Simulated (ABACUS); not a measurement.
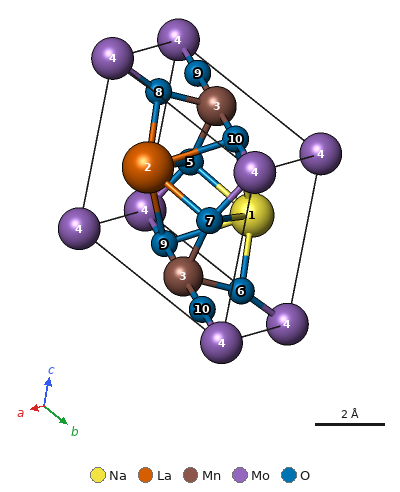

Fig. 1: The input geometry (ball-and-stick view of the cell of the calculation, seen slightly off an axis; atoms are numbered from 1 in the order of the input). An atom can appear more than once, as a periodic image.

## Single-point calculation at one volume of an equation of state of NaLaMnMoO6 (part 1 of 3)

The run: single-point calculation at one volume of an equation of state of NaLaMnMoO6 (I-4, 10 atoms in the cell). Method and program: Kohn-Sham DFT of a periodic cell, LDA, GBRV ultrasoft 1.5 LDA, spin-polarised (ABACUS 3.10.1).

The structure was built on a prototype by a generator; it need not be a known phase. It belongs to a series of runs on one base structure; here: volume scaled by 0.98.

## Log
```
ABACUS v3.10.1

               Atomic-orbital Based Ab-initio Computation at UStc

 ------------------------------------------------------------------------------------

 READING GENERAL INFORMATION
                           global_out_dir = OUT.NaLaMnMoO6/
                           global_in_card = INPUT
                               pseudo_dir = ./
                              orbital_dir =
                                    DSIZE = 4
                                    GSIZE = 1

 READING UNITCELL INFORMATION
                                    ntype = 5
                  lattice constant (Bohr) = 1.88973
              lattice constant (Angstrom) = 1

 READING ATOM TYPE 1
                               atom label = Na
                      L=0, number of zeta = 1
                      L=1, number of zeta = 1
                      L=2, number of zeta = 1
             number of atom for this type = 1
               magnetization of element 1 = 0

 READING ATOM TYPE 2
                               atom label = La
                      L=0, number of zeta = 1
                      L=1, number of zeta = 1
                      L=2, number of zeta = 1
             number of atom for this type = 1
               magnetization of element 2 = 0

 READING ATOM TYPE 3
                               atom label = Mn
                      L=0, number of zeta = 1
                      L=1, number of zeta = 1
                      L=2, number of zeta = 1
             number of atom for this type = 1
               magnetization of element 3 = 4

 READING ATOM TYPE 4
                               atom label = Mo
                      L=0, number of zeta = 1
                      L=1, number of zeta = 1
                      L=2, number of zeta = 1
             number of atom for this type = 1
               magnetization of element 4 = 1

 READING ATOM TYPE 5
                               atom label = O
                      L=0, number of zeta = 1
                      L=1, number of zeta = 1
                      L=2, number of zeta = 1
             number of atom for this type = 6
               magnetization of element 5 = 0

                        TOTAL ATOM NUMBER = 10
DIRECT COORDINATES
    atom                   x                   y                   z     mag                  vx                  vy                  vz
taud_Na1            0.2500000000        0.7500000000        0.5000000000  0.0000        0.0000000000        0.0000000000        0.0000000000
taud_La1            0.7500000000        0.2500000000        0.5000000000  0.0000        0.0000000000        0.0000000000        0.0000000000
taud_Mn1            0.5000000000        0.5000000000        0.0000000000  4.0000        0.0000000000        0.0000000000        0.0000000000
taud_Mo1            0.0000000000        0.0000000000        0.0000000000  1.0000        0.0000000000        0.0000000000        0.0000000000
taud_O1            0.2076600000        0.2960700000        0.5037100000  0.0000        0.0000000000        0.0000000000        0.0000000000
taud_O2            0.2960500000        0.7923400000        0.0884100000  0.0000        0.0000000000        0.0000000000        0.0000000000
taud_O3            0.7923600000        0.7039500000        0.4962900000  0.0000        0.0000000000        0.0000000000        0.0000000000
taud_O4            0.7039300000        0.2076400000        0.9115900000  0.0000        0.0000000000        0.0000000000        0.0000000000
taud_O5            0.2519400000        0.2519400000        0.0000000000  0.0000        0.0000000000        0.0000000000        0.0000000000
taud_O6            0.7480600000        0.7480600000        0.0000000000  0.0000        0.0000000000        0.0000000000        0.0000000000

                          Volume (Bohr^3) = 764.715
                             Volume (A^3) = 113.319

 Lattice vectors: (Cartesian coordinate: in unit of a_0)
             -2.70466            +2.70466            +3.87272
             +2.70466            -2.70466            +3.87272
             +2.70466            +2.70466            -3.87272
 Reciprocal vectors: (Cartesian coordinate: in unit of 2 pi/a_0)
                   +0           +0.184866           +0.129108
            +0.184866                  +0           +0.129108
            +0.184866           +0.184866                  +0
 The esolver type has been set to : ksdft_pw

                PAO radial cut off (Bohr) = 10

 Read in pseudopotential file is na_lda_v1.5.uspp.F.UPF
                     pseudopotential type = US
          exchange-correlation functional = PZ
                 nonlocal core correction = 0
                        valence electrons = 9
                                     lmax = 2
                           number of zeta = 3
                     number of projectors = 5
                           L of projector = 0
                           L of projector = 0
                           L of projector = 1
                           L of projector = 1
                           L of projector = 2
                PAO radial cut off (Bohr) = 10

 Read in pseudopotential file is la_lda_v1.uspp.F.UPF
                     pseudopotential type = US
          exchange-correlation functional = PZ
                 nonlocal core correction = 1
                        valence electrons = 11
                                     lmax = 3
                           number of zeta = 6
                     number of projectors = 8
                           L of projector = 0
                           L of projector = 0
                           L of projector = 1
                           L of projector = 1
                           L of projector = 2
                           L of projector = 2
                           L of projector = 3
                           L of projector = 3
                PAO radial cut off (Bohr) = 10

 Read in pseudopotential file is mn_lda_v1.5.uspp.F.UPF
                     pseudopotential type = US
          exchange-correlation functional = PZ
                 nonlocal core correction = 1
                        valence electrons = 15
                                     lmax = 2
                           number of zeta = 5
                     number of projectors = 6
                           L of projector = 0
                           L of projector = 0
                           L of projector = 1
                           L of projector = 1
                           L of projector = 2
                           L of projector = 2
                PAO radial cut off (Bohr) = 10

 Read in pseudopotential file is mo_lda_v1.uspp.F.UPF
                     pseudopotential type = US
          exchange-correlation functional = PZ
                 nonlocal core correction = 1
                        valence electrons = 14
                                     lmax = 2
                           number of zeta = 5
                     number of projectors = 6
                           L of projector = 0
                           L of projector = 0
                           L of projector = 1
                           L of projector = 1
                           L of projector = 2
                           L of projector = 2
                PAO radial cut off (Bohr) = 10

 Read in pseudopotential file is o_lda_v1.2.uspp.F.UPF
                     pseudopotential type = US
          exchange-correlation functional = PZ
                 nonlocal core correction = 1
                        valence electrons = 6
                                     lmax = 2
                           number of zeta = 2
                     number of projectors = 5
                           L of projector = 0
                           L of projector = 0
                           L of projector = 1
                           L of projector = 1
                           L of projector = 2
     initial pseudo atomic orbital number = 75
 The readin total magnetization is 5

 SETUP THE ELECTRONS NUMBER
            electron number of element Na = 9
      total electron number of element Na = 9
            electron number of element La = 11
      total electron number of element La = 11
            electron number of element Mn = 15
      total electron number of element Mn = 15
            electron number of element Mo = 14
      total electron number of element Mo = 14
             electron number of element O = 6
       total electron number of element O = 36
            AUTOSET number of electrons:  = 85
                           occupied bands = 43
                                   NBANDS = 55
                                   NLOCAL = 90

%%%%%%%%%%%%%%%%%%%%%%%%%%%%%%%%%%%%%%%%%%%%%%%%%%%%%%%%%%%%%%%%%%%%%%%%%%%%%%%%%%%%%%%%%%%%%%%%%%%%%%%%%%
 Warning: the number of valence electrons in pseudopotential > 1 for Na: [Ne] 3s1
 Warning: the number of valence electrons in pseudopotential > 3 for La: [Xe] 5d1 6s2
 Warning: the number of valence electrons in pseudopotential > 7 for Mn: [Ar] 3d5 4s2
 Warning: the number of valence electrons in pseudopotential > 6 for Mo: [Kr] 4d5 5s1
 Pseudopotentials with additional electrons can yield (more) accurate outcomes, but may be less efficient.
 If you're confident that your chosen pseudopotential is appropriate, you can safely ignore this warning.
%%%%%%%%%%%%%%%%%%%%%%%%%%%%%%%%%%%%%%%%%%%%%%%%%%%%%%%%%%%%%%%%%%%%%%%%%%%%%%%%%%%%%%%%%%%%%%%%%%%%%%%%%%

 SETUP THE PLANE WAVE BASIS
 energy cutoff for charge/potential (unit:Ry) = 160
            fft grid for charge/potential = [ 45, 45, 45 ]
                        fft grid division = [ 1, 1, 1 ]
        big fft grid for charge/potential = [ 60, 60, 60 ]
                                     nbxx = 216000
                                     nrxx = 91125

 SETUP PLANE WAVES FOR CHARGE/POTENTIAL
                    number of plane waves = 26157
                         number of sticks = 1349

 PARALLEL PW FOR CHARGE/POTENTIAL
     PROC   COLUMNS(POT)             PW
        1           1349          26157
 --------------- sum -------------------
        1           1349          26157
                            number of |g| = 1605
                                  max |g| = 14.4636
                                  min |g| = 0

 energy cutoff for dense charge/potential (unit:Ry) = 320
      fft grid for dense charge/potential = [ 60, 60, 60 ]
                                     nrxx = 216000

 SETUP PLANE WAVES FOR dense CHARGE/POTENTIAL
                    number of plane waves = 73889
                         number of sticks = 2701

 PARALLEL PW FOR dense CHARGE/POTENTIAL
     PROC   COLUMNS(POT)             PW
        1           2701          73889
 --------------- sum -------------------
        1           2701          73889
                            number of |g| = 4156
                                  max |g| = 28.9419
                                  min |g| = 0

----------- Double Check Mixing Parameters Begin ------------
mixing_type: broyden
mixing_beta: 0.4
mixing_gg0: 1
mixing_gg0_min: 0.1
mixing_beta_mag: 1.6
mixing_gg0_mag: 0
mixing_ndim: 8
----------- Double Check Mixing Parameters End ------------

 LATTICE VECTORS: (CARTESIAN COORDINATE: IN UNIT OF A0)
             -2.70466            +2.70466            +3.87272
             +2.70466            -2.70466            +3.87272
             +2.70466            +2.70466            -3.87272
                       right hand lattice = 1
                                   NORM_A = 5.4432
                                   NORM_B = 5.4432
                                   NORM_C = 5.4432
                           ALPHA (DEGREE) = 120.411
                           BETA  (DEGREE) = 120.411
                           GAMMA (DEGREE) = 89.2892

 The lattice vectors have been changed (STRU_SIMPLE.cif)

(for optimal symmetric configuration:)
                             BRAVAIS TYPE = 6
                     BRAVAIS LATTICE NAME = 06. Tetrogonal I (body-centered)
                                    ibrav = 6
                                    IBRAV = 6
                                  BRAVAIS = BODY CENTERED TETROGONAL CELL
                       LATTICE CONSTANT A = 5.40933
                                C/A RATIO = 1.43187
Original cell was already a primitive cell.
                        ROTATION MATRICES = 16
              PURE POINT GROUP OPERATIONS = 4
                   SPACE GROUP OPERATIONS = 4
                                       C2 = 1
                                       C3 = 0
                                       C4 = 0
                                       C6 = 0
                                       S1 = 0
                                       S3 = 0
                                       S4 = 2
                                       S6 = 0
                              POINT GROUP = S_4
                                       C2 = 1
                                       C3 = 0
                                       C4 = 0
                                       C6 = 0
                                       S1 = 0
                                       S3 = 0
                                       S4 = 2
                                       S6 = 0
               POINT GROUP IN SPACE GROUP = S_4

 SETUP K-POINTS
                                    nspin = 2
                   Input type of k points = Monkhorst-Pack(Gamma)
                                   nkstot = 125
                       right hand lattice = 1
(for reciprocal lattice: )
                             BRAVAIS TYPE = 6
                     BRAVAIS LATTICE NAME = 06. Tetrogonal I (body-centered)
                                    ibrav = 6
                       right hand lattice = 1
(for k-lattice: )
                             BRAVAIS TYPE = 6
                     BRAVAIS LATTICE NAME = 06. Tetrogonal I (body-centered)
                                    ibrav = 6
                       right hand lattice = 1
                        ROTATION MATRICES = 16
                               nkstot_ibz = 21
K-POINTS REDUCTION ACCORDING TO SYMMETRY
     IBZ    DIRECT_X    DIRECT_Y    DIRECT_Z  WEIGHT  ibz2bz
       1  0.00000000  0.00000000  0.00000000  0.0080       0
       2 -0.20000000  0.00000000  0.20000000  0.0640       1
       3 -0.40000000  0.00000000  0.40000000  0.0640       2
       4 -0.20000000 -0.20000000  0.40000000  0.0640       6
       5  0.20000000  0.40000000  0.40000000  0.0640       7
       6 -0.20000000  0.40000000 -0.20000000  0.0640       8
       7 -0.20000000  0.20000000  0.00000000  0.0320       9
       8  0.40000000  0.20000000  0.40000000  0.0640      11
       9  0.40000000  0.40000000  0.20000000  0.0640      12
      10 -0.40000000  0.40000000  0.00000000  0.0320      13
      11  0.40000000 -0.20000000 -0.20000000  0.0640      14
      12  0.40000000  0.20000000  0.20000000  0.0640      31
      13 -0.20000000  0.20000000  0.20000000  0.0320      34
      14 -0.40000000  0.40000000  0.20000000  0.0320      38
      15 -0.40000000  0.20000000  0.40000000  0.0640      39
      16  0.40000000 -0.40000000  0.20000000  0.0320      42
      17  0.40000000  0.40000000  0.40000000  0.0640      43
      18  0.40000000  0.20000000 -0.40000000  0.0640      44
      19  0.20000000  0.20000000 -0.20000000  0.0160      49
      20 -0.40000000  0.40000000  0.40000000  0.0320      63
      21  0.40000000  0.40000000 -0.40000000  0.0160      68

                               nkstot now = 21
[... K-POINTS DIRECT COORDINATES: 21 rows ...]

           k-point number in this process = 6
       minimum distributed K point number = 5
[... stars of the k points ...]
                             nks(nspin=2) = 12
                          nkstot(nspin=2) = 42

[... K-POINTS CARTESIAN COORDINATES: 12 rows ...]

[... K-POINTS DIRECT COORDINATES: 12 rows ...]

 SETUP PLANE WAVES FOR WAVE FUNCTIONS
     energy cutoff for wavefunc (unit:Ry) = 40
              fft grid for wave functions = [ 45, 45, 45 ]
                    number of plane waves = 4413
                         number of sticks = 417

 PARALLEL PW FOR WAVE FUNCTIONS
     PROC   COLUMNS(POT)             PW
        1            417           4413
 --------------- sum -------------------
        1            417           4413

 SETUP NONLOCAL PSEUDOPOTENTIALS IN PLANE WAVE BASIS
 Na non-local projectors:
 projector 1 L=0
 projector 2 L=0
 projector 3 L=1
 projector 4 L=1
 projector 5 L=2
 La non-local projectors:
 projector 1 L=0
 projector 2 L=0
 projector 3 L=1
 projector 4 L=1
 projector 5 L=2
 projector 6 L=2
 projector 7 L=3
 projector 8 L=3
 Mn non-local projectors:
 projector 1 L=0
 projector 2 L=0
 projector 3 L=1
 projector 4 L=1
 projector 5 L=2
 projector 6 L=2
 Mo non-local projectors:
 projector 1 L=0
 projector 2 L=0
 projector 3 L=1
 projector 4 L=1
 projector 5 L=2
 projector 6 L=2
 O non-local projectors:
 projector 1 L=0
 projector 2 L=0
 projector 3 L=1
 projector 4 L=1
 projector 5 L=2
      TOTAL NUMBER OF NONLOCAL PROJECTORS = 159

 Init Non-Local PseudoPotential table :
 Init Non-Local-Pseudopotential done.

                                     npwx = 3283

 Make real space PAO into reciprocal space.
       max mesh points in Pseudopotential = 729
     dq(describe PAO in reciprocal space) = 0.01
                                    max q = 763
```

The command was `OMP_NUM_THREADS=1 mpirun -np 4 abacus > log`.
